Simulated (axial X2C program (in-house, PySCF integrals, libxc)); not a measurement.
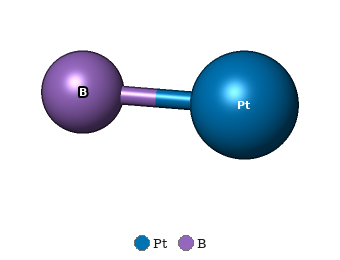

Figure 1. The molecule at the reference distance of 1.737 Å.

**PtB⁺: relativistic diatomic calculation**

- system: PtB⁺, single determinant with Ω = 3 (not the lowest found).
- method: PBE0, two-component X2C with atomic mean-field Coulomb and Gaunt terms, Pt dyall-cv3z, B dyall-v3z (cores contracted) (axial X2C program (in-house, PySCF integrals, libxc))

The input:
```
{"zs": [78, 5], "q": 1, "bas": ["dyall-cv3z", "dyall-v3z"], "levels": ["PBE0", "HF", "PBEsol"], "cc": true, "r0": 2.08, "thr": -2.0, "nmax": 90, "npts": 10, "nst": 2, "ntry": 6}
```

The line is the task of a batch: nuclear charges, charge, bases, the levels to run, a first guess of the distance and further settings. This report covers PBE0 with spin-orbit coupling. The log is that of the reference distance 1.737 Å, started from orbitals converged before.

Launched within a batch (the task file carries these settings):
```bash
python <driver script> task.json out
```

The program's output:
```
two-component X2C + atomic mean field  PBE0
basis functions 220  fitting functions 1124  grid points 5075
iter        total energy     max residual
   1     -18441.800273458     3.95e-05
   2     -18441.800273459     5.60e-06
converged
one-electron -25473.39205195  Coulomb 7294.50512789  exact exchange -89.79362227  xc functional -275.04159935  nuclear repulsion 118.81353613  atomic mean-field constant -16.89166391
```

The points of the curve:

```csv
R (Å),E (hartree),"dipole (D; origin at the first atom, positive when the second is positive)",highest filled (eV),lowest empty (eV)
1.633,−18441.778218,1.18,−13.73,−12.53
1.685,−18441.791688,1.34,−13.77,−12.33
1.737,−18441.800273,1.52,−13.81,−12.14
1.798,−18441.805471,1.73,−13.83,−11.92
1.859,−18441.806738,1.95,−13.85,−11.72
```

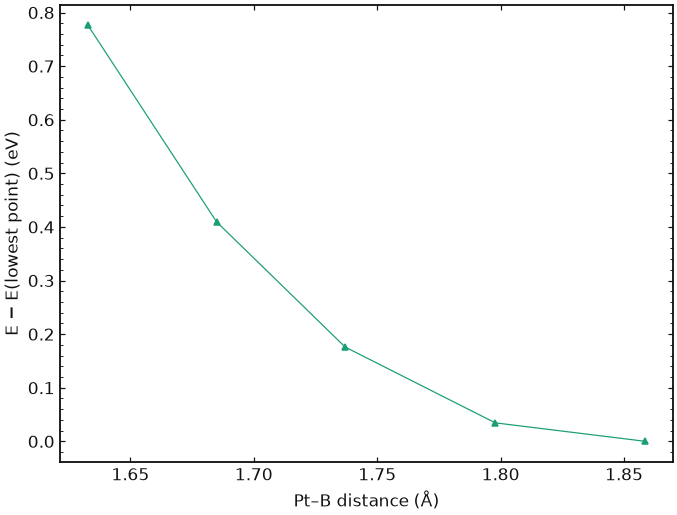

Figure 2. Energy at 5 bond lengths, for one set of occupations held fixed; the line joins the points. The lowest point is at 1.86 Å, the end of the range, so no minimum is bracketed. The lowest point lies 4.56 eV below Pt + B⁺.

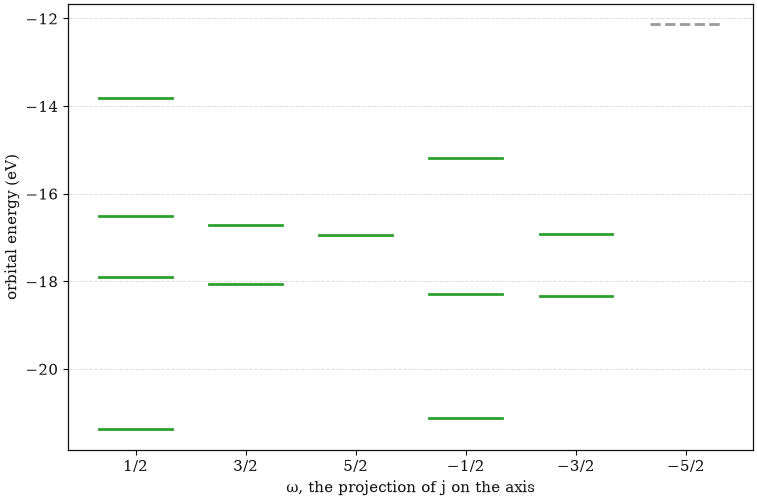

Figure 3. Orbital energies near the frontier at 1.74 Å, filled (solid) and empty (dashed). The highest filled spinor (1/2; 50 % B p, 30 % Pt s) lies at −13.81 eV, the lowest empty one (−5/2; 99 % Pt d) at −12.14 eV.

Results in brief:

- outcome: converged
- hardware: 1 thread of Arm Neoverse V2, 24 GiB of memory available, shared host
- wall time: 18 s
- peak memory: 0.78 GiB

Remarks:

Caveats: 5 of the 10 points asked for were kept.
